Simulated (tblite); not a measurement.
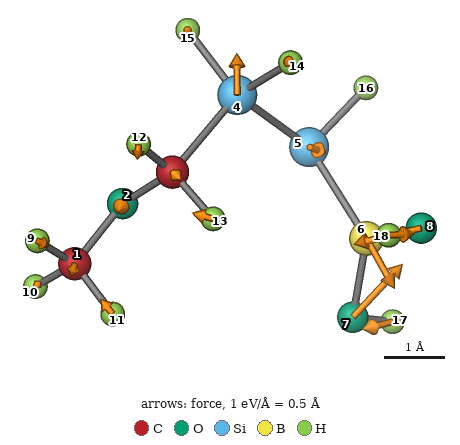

Starting geometry of C$_{2}$H$_{10}$BO$_{3}$Si$_{2}$ (multiplicity 2) with the computed forces as orange arrows. The picture is a ball-and-stick view, seen at a tilt.

Method: GFN2-xTB geometry optimisation, gas phase in tblite. 

What follows when this structure is relaxed?

It isn't relaxed: the largest force vector, on O atoms, is 2.48 eV/Å. The final displacements have little in common with the starting forces (cosine between the two patterns 0.29). An H atom moves most after the best rigid fit: 2.15 Å. By element the largest moves are H 2.15 Å, O 1.99 Å, C 0.57 Å, Si 0.42 Å, B 0.42 Å. Some distances before and after: B–O 1.462 → 1.358 Å, Si–Si 2.224 → 2.277 Å, C–Si 1.861 → 1.908 Å, H–O 0.987 → 0.954 Å. Bond angles that change, for instance: Si–Si–B 108.7° → 129.5°, B–O–H 104.0° → 117.0°, Si–Si–H 109.3° → 120.3°. Among other motions, groups turn about B–O by about 90°, B–O by about 90°. Over 189 geometry steps the energy falls by 44.1 kcal/mol.

The GFN2-xTB geometry optimisation behind this (18 atoms in its input) took 1.3 s of wall time on one thread of Arm Neoverse V2, with a peak memory of 0.18 GiB. The host was shared with other jobs.
